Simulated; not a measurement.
**CH5B (BH2Me): methods side by side**

CH5B: 7 atoms, total charge 0, spin state singlet. SMILES: `[H]B([H])C`. Geometry: relaxed at GFN2-xTB.

Quantity: the electronic atomisation energy, in eV. The values are calculated. Electronic energies at fixed atoms, without zero-point motion or spin-orbit coupling.

| level | kind | program | value (eV) | less FCI/STO-3G | CPU time (all runs) |
| --- | --- | --- | --- | --- | --- |
| BLYP/STO-3G | GGA | unnamed code | 32.11 | +3.69 | 1.8 s |
| PBE/STO-3G | GGA | unnamed code | 32.71 | +4.29 | 1.3 s |
| B2PLYP/STO-3G | double hybrid | unnamed code | 31.04 | +2.62 | 1.3 s |
| RPA@PBE/STO-3G | RPA | unnamed code | 27.95 | -0.47 | 1.8 s |
| BCCD(T)/STO-3G | coupled cluster or CI | unnamed code | 28.41 | -0.01 | 0.31 s |
| CCSD/STO-3G | coupled cluster or CI | unnamed code | 28.39 | -0.03 | 0.22 s |
| CCSDTQ/STO-3G | coupled cluster or CI | unnamed code | 28.42 | 0.00 | 4.6 s |
| FCI/STO-3G | exact in the basis | unnamed code | 28.42 | 0.00 | 9.5 s |

FCI/STO-3G is exact within its basis and frozen core, so for wave-function methods in that basis the difference is their error; functionals converge differently with the basis, so for them it is only a difference. The values span 27.95 to 32.71 eV. All rows use very small basis sets, so none should be taken for the real molecule's value. In so small a basis fixed costs decide the times, and correlated methods can beat functionals. Times are those of the runs behind each value, whatever else they computed, on shared processors: orders of magnitude only.

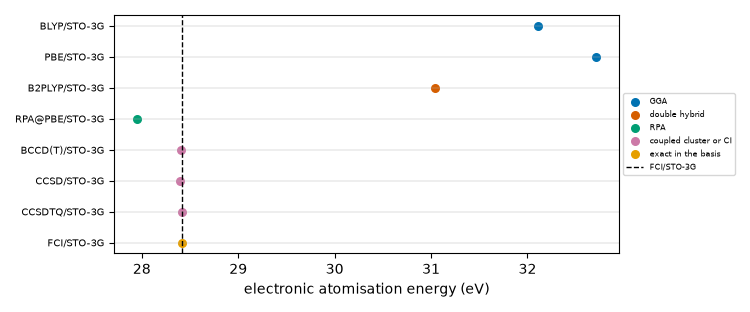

The values of the table, level by level.

Hardware used for the timed runs behind this: one thread of Arm Neoverse V2. The hosts were shared, and the program was a development build.
